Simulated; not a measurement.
**Single-point calculation, with input and output: GaN**

- system: GaN (Pm-3n, 12 atoms in the cell)
- method: DFT, PBE, plane waves, norm-conserving potentials, no spin polarisation

The structure was made by a generator, so it may or may not be a known phase. Figures and captions count atoms from 1; the log counts them from 0 in places.

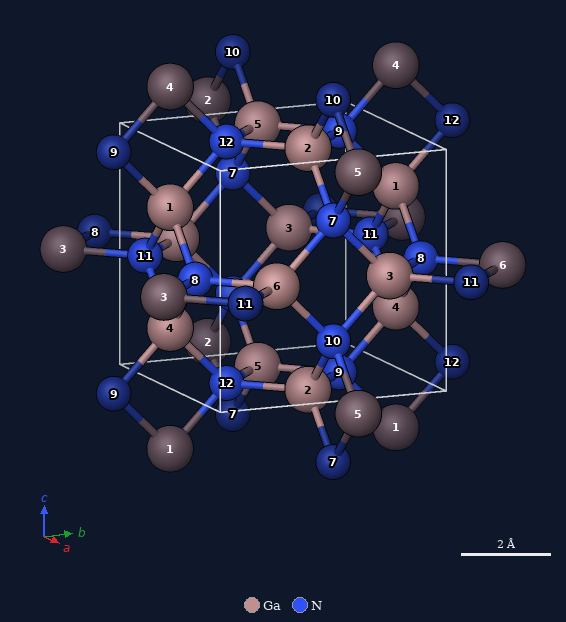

The input geometry (ball-and-stick view of the cell of the calculation, seen slightly off an axis; neighbours outside the cell are drawn fainter; atoms are numbered from 1 in the order of the input). Near neighbours in the crystal (not all of them lie inside the picture): Ga has 4 N at 1.97 Å; N has 4 Ga at 1.97 Å.

Results in brief

```csv
quantity,value
outcome,converged
space group (tolerance 0.01 Å),Pm-3n (223)
electrons treated,108
free energy,−13566.7451 eV
Fermi energy,8.493 eV
gap on the k-point mesh,0.08 eV
pressure,−2.50 GPa
largest force (length of the vector),under 0.001 eV/Å
hardware,"1 thread of Arm Neoverse V2, 24 GiB of memory available, shared host"
wall time,14 s
peak memory,0.39 GiB
```

Notes

Settings chosen away from the usual ones: scf.initial_density.chi_scale set to 0.3; hamiltonian.pseudopotentials set to {"kind": "nc"}; scf.mixing.preconditioner set to ldos. These settings are looser than, or depart from, a standard set-up, so the numbers are not reference values for this system. The program warns: the cutoff is below the recommended one.

The input
```yaml
crystal:
  lattice:
    - [5.571475191, 0.0, 0.0]
    - [0.0, 5.571475191, 0.0]
    - [0.0, 0.0, 5.571475191]
  atoms:
    - { symbol: Ga, position: [0.5, 0.0, 0.75] }
    - { symbol: Ga, position: [0.75, 0.5, 0.0] }
    - { symbol: Ga, position: [0.0, 0.75, 0.5] }
    - { symbol: Ga, position: [0.5, 0.0, 0.25] }
    - { symbol: Ga, position: [0.25, 0.5, 0.0] }
    - { symbol: Ga, position: [0.0, 0.25, 0.5] }
    - { symbol: "N", position: [0.0, 0.5, 0.75] }
    - { symbol: "N", position: [0.75, 0.0, 0.5] }
    - { symbol: "N", position: [0.5, 0.75, 0.0] }
    - { symbol: "N", position: [0.0, 0.5, 0.25] }
    - { symbol: "N", position: [0.25, 0.0, 0.5] }
    - { symbol: "N", position: [0.5, 0.25, 0.0] }
basis:
  ecutwfc: 420
kpoints:
  mp_grid: { grid: [6, 6, 6] }
hamiltonian:
  xc: pbe
  pseudopotentials: { kind: nc }
scf:
  occupations: { method: gaussian, width: 0.02 }
  initial_density: { chi_scale: 0.3 }
  mixing: { preconditioner: ldos }
output:
  forces: true
  eigenvalues: true
  stress: true
```

Run as:
```bash
dft run input.yaml --threads 1 --pin off --max-ram 2560MiB --backend cpu --events-out ev --progress --plain --runs-dir out
```

What the program printed
```
Warning: basis.ecutwfc = 420 eV is below the records' recommended 1240 eV, and the density's cutoff is lower with it unless basis.ecutrho_ratio is high enough to keep the records' density cutoff: compare with a run at a higher cutoff
Engine: dft, aarch64-unknown-linux-gnu
Pseudopotentials: kind: nc
Pseudopotential: Ga, nc, valence charge 13, recommended cutoff 1088.45545 eV (normal), Ga.nc.paw
Pseudopotential: N, nc, valence charge 5, recommended cutoff 1240 eV (normal), N.nc.paw
Functional definition: PBE
  parameter kappa = 0.804
  parameter beta = 0.06672455060314922
  exchange = pbe_x(kappa = kappa, mu = beta*pi^2/3)
  correlation = pbe_c(beta = beta)
Crystal: 12 atoms, lattice volume = 172.946 Å³
Basis set: ecut = 420 eV, 3407 PW (Γ), exchange–correlation on 80×80×80 points (8 copies of the dense FFT grid, shifted against one another)
Bands: 66, of which v1, the nominal top of the filled ones, is band 54 counted from 1 (53 counted from 0)
Symmetry: 48 space group operations
Space group: Pm-3n (ITA 223), of the structure as read, at distance tolerance 5.6e-5 Å
k-points: 20 of 216
Non-local potential: Ga, projectors of the file, l = 0: 2, l = 1: 2, l = 2: 2
Non-local potential: N, projectors of the file, l = 0: 2, l = 1: 2
Initial density: superposition of atomic densities (chi_scale 0.3, normalization cell, long waves kept (reshape's long-wave potential 0.01 eV rms))
Initial wavefunctions: pseudopotential atomic-orbital guess
Functional: x = pbe(κ = 0.804, μ = 0.2195149727645171), c = pbe(β = 0.06672455060314922)
SCF iter   1: F=—  HF=-13663.721752 eV  |F-HF|=—  |Δ(HF+E_count)|=         —  Δρ=6.49e-1  dr2=1.98e2  ethr=3.10e-3  ⟨swp⟩=6.3  Hψ=5626  notcnv=0  defer=4
SCF iter   2: F=—  HF=-13578.139244 eV  |F-HF|=—  |Δ(HF+E_count)|=    8.56e1  Δρ=1.62e-1  dr2=3.04e1  ethr=3.10e-3  ⟨swp⟩=5.0  Hψ=4154  notcnv=0  defer=123
SCF iter   3: F=—  HF=-13568.774480 eV  |F-HF|=—  |Δ(HF+E_count)|=    9.36e0  Δρ=6.36e-2  dr2=6.97e0  ethr=3.10e-3  ⟨swp⟩=4.0  Hψ=3190  notcnv=0  defer=63
automatic band count: iteration 3 solves 63 bands in place of 66: the levels show a gap, and the empty bands left out lie too high to hold charge; the band table lists the bands solved (type scf.n_extra_bands for more)
SCF iter   4: F=—  HF=-13566.734433 eV  |F-HF|=—  |Δ(HF+E_count)|=    2.04e0  Δρ=9.74e-3  dr2=4.39e-2  ethr=3.10e-3  ⟨swp⟩=3.2  Hψ=2158  notcnv=0  defer=68
SCF iter   5: F=—  HF=-13566.744737 eV  |F-HF|=—  |Δ(HF+E_count)|=   1.03e-2  Δρ=2.59e-3  dr2=3.34e-3  ethr=4.06e-5  ⟨swp⟩=2.9  Hψ=2417  notcnv=0  defer=48
automatic band count: iteration 5 solves 62 bands in place of 63: the levels show a gap, and the empty bands left out lie too high to hold charge; the band table lists the bands solved (type scf.n_extra_bands for more)
SCF iter   6: F=—  HF=-13566.746491 eV  |F-HF|=—  |Δ(HF+E_count)|=   1.75e-3  Δρ=3.06e-4  dr2=6.53e-5  ethr=3.09e-6  ⟨swp⟩=3.0  Hψ=2386  notcnv=0  defer=48
SCF iter   7: F=—  HF=-13566.745129 eV  |F-HF|=—  |Δ(HF+E_count)|=   1.36e-3  Δρ=5.77e-5  dr2=3.79e-6  ethr=6.04e-8  ⟨swp⟩=2.0  Hψ=2341  notcnv=0  defer=48
SCF iter   8: F=—  HF=-13566.745131 eV  |F-HF|=—  |Δ(HF+E_count)|=   1.42e-6  Δρ=1.22e-5  dr2=2.58e-7  ethr=3.51e-9  ⟨swp⟩=2.0  Hψ=2265  notcnv=0  defer=48
SCF iter   9: F=-13566.745131 eV  HF=-13566.745131 eV  |F-HF|=7.92e-9  |Δ(HF+E_count)|=   7.96e-8  Δρ=2.41e-6  dr2=1.06e-8  ethr=9.26e-11  ⟨swp⟩=13.2  Hψ=6376  notcnv=0
SCF 1 converged in 9 iterations: F = -13566.745131 eV  dr2 = 1.06e-8
```

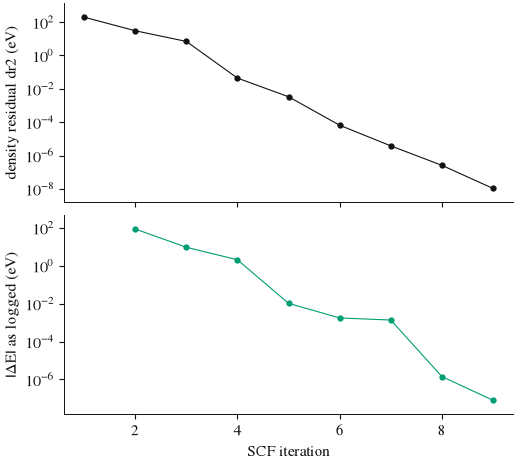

Convergence of the self-consistent field: density residual dr2 and size of the energy change against the SCF iteration. The residual falls at every step.

```
SCF converged after 9 iterations
Free energy (F): -13566.745131 eV
Harris-Foulkes:  -13566.745131 eV  (|F-HF|=7.92e-9)
Internal energy: -13566.745123 eV  (E = F + TS)
E sigma→0 (E₀):  -13566.745127 eV
Entropy (-TS):   -0.000008 eV (-0.001 meV/atom)
Fermi energy:    8.492900 eV
--- Per-component energies (eV) ---
  E_band       = -329.275699
  E_kinetic    = 9427.106908
  E_local      = -11859.324337  (includes V_loc(G=0)·N_el)
  E_nonlocal   = -3333.134046
  E_hartree    = 3992.749420
  E_xc         = -3758.833990
  E_vxc        = -2549.427992  (∫ρ·V_xc dr)
  E_ewald      = -8035.309078
  E_smearing   = -0.000008  (= −TS)
  E_closure    = -0.000000  (closes the sum)
  Σ components = -13566.745131   (vs F -13566.745131, Δ=0.00e0)
--- Forces (eV/Å), atoms counted from 1 ---
  atom   1  Ga    -0.00000000     0.00000000    -0.00000000
  atom   2  Ga    -0.00000000    -0.00000000     0.00000000
  atom   3  Ga    -0.00000000    -0.00000000     0.00000000
  atom   4  Ga    -0.00000000     0.00000000     0.00000000
  atom   5  Ga    -0.00000000     0.00000000     0.00000000
  atom   6  Ga     0.00000000    -0.00000000     0.00000000
  atom   7  N     -0.00000000     0.00000000     0.00000000
  atom   8  N      0.00000000    -0.00000000     0.00000000
  atom   9  N     -0.00000000     0.00000000     0.00000000
  atom  10  N     -0.00000000     0.00000000     0.00000000
  atom  11  N      0.00000000     0.00000000     0.00000000
  atom  12  N      0.00000000    -0.00000000     0.00000000
  max |Σ_I F_I| component: 7.08e-17 eV/Å
--- Stress (GPa, compression-positive) ---
       -2.504743      -0.000000       0.000000
       -0.000000      -2.504743       0.000000
        0.000000       0.000000      -2.504743
  P = ⅓ Tr σ = -2.5047 GPa (-25.047 kbar)
--- Band table (eV; the first three rows and the last of 20) ---
  k-point 0: bands = ["-9.2089", "-8.8648", "-8.8648", "-8.6038", "-8.6038", "-8.6038", "-8.3549", "-8.3549", "-7.6788", "-7.6788", "-7.6788", "-7.5275", "-7.5275", "-7.5275", "-7.2431", "-7.2431", "-7.2365", "-7.1179", "-7.0336", "-6.9322", "-6.9322", "-6.9322", "-6.8965", "-6.8965", "-6.8965", "-6.7854", "-6.7854", "-6.7854", "-5.9865", "-5.9865", "-5.9865", "-5.9199", "-5.9199", "-4.2638", "-4.2638", "-4.2638", "0.5767", "0.5767", "1.6730", "1.6730", "1.6730", "2.0234", "5.5452", "5.5452", "5.5452", "6.1193", "6.1193", "6.1193", "6.4037", "6.4037", "6.4037", "8.4237", "8.4237", "8.4237", "8.5260", "11.7925", "11.7925", "11.7925", "12.9701", "12.9701", "13.7907", "14.5050"]
  k-point 1: bands = ["-9.1389", "-8.6809", "-8.5652", "-8.5599", "-8.5058", "-8.5058", "-8.0498", "-7.8621", "-7.5903", "-7.2444", "-7.2249", "-7.1697", "-7.1697", "-7.1003", "-7.1003", "-6.9710", "-6.8992", "-6.7660", "-6.7066", "-6.6934", "-6.6934", "-6.6903", "-6.6087", "-6.6087", "-6.5059", "-6.3656", "-6.3656", "-6.3412", "-6.0798", "-6.0798", "-5.8988", "-5.8477", "-5.6728", "-4.2804", "-4.0885", "-4.0885", "0.6087", "0.6110", "1.6869", "1.6869", "1.8833", "2.5123", "5.3678", "5.3678", "5.6304", "5.8736", "6.2494", "6.2494", "6.3555", "6.5519", "6.5519", "7.2988", "8.4483", "8.4483", "9.5487", "11.5712", "12.1441", "12.1441", "12.6564", "12.7793", "14.3241", "14.6548"]
  k-point 2: bands = ["-9.0413", "-8.7861", "-8.6568", "-8.6250", "-8.5979", "-8.5979", "-8.0195", "-7.7973", "-7.6462", "-7.6273", "-7.6273", "-7.5174", "-7.4633", "-7.2728", "-7.2728", "-7.1172", "-7.1172", "-6.9569", "-6.8202", "-6.7626", "-6.7626", "-6.7586", "-6.6715", "-6.5526", "-6.5249", "-6.5249", "-6.4352", "-6.3568", "-6.1758", "-6.1758", "-6.0326", "-5.9066", "-5.3932", "-4.7868", "-4.1183", "-4.1183", "0.5715", "0.5841", "1.6948", "1.6948", "2.7262", "3.4017", "5.1387", "5.1898", "5.1898", "5.7569", "5.7764", "5.8267", "5.8267", "6.1870", "7.0957", "7.0957", "8.2753", "8.2753", "10.4953", "11.3144", "11.9362", "12.2245", "12.9180", "12.9180", "14.7922", "14.7922"]
  k-point 19: bands = ["-8.3901", "-8.3901", "-8.3901", "-8.3901", "-8.3901", "-8.3901", "-7.0375", "-7.0375", "-7.0375", "-7.0375", "-7.0375", "-7.0375", "-6.8491", "-6.8491", "-6.8491", "-6.8491", "-6.7965", "-6.7965", "-6.7965", "-6.7965", "-6.7965", "-6.7965", "-6.6032", "-6.6032", "-6.1550", "-6.1550", "-6.1550", "-6.1550", "-6.1550", "-6.1550", "-5.0389", "-5.0389", "-5.0389", "-5.0389", "-5.0389", "-5.0389", "2.8504", "2.8504", "2.8504", "2.8504", "2.8504", "2.8504", "3.0470", "3.0470", "5.8692", "5.8692", "5.8692", "5.8692", "5.8692", "5.8692", "6.6715", "6.6715", "6.6715", "6.6715", "13.4376", "13.4377", "13.4377", "13.4377", "13.4377", "13.4377", "14.6637", "14.6637"]
```
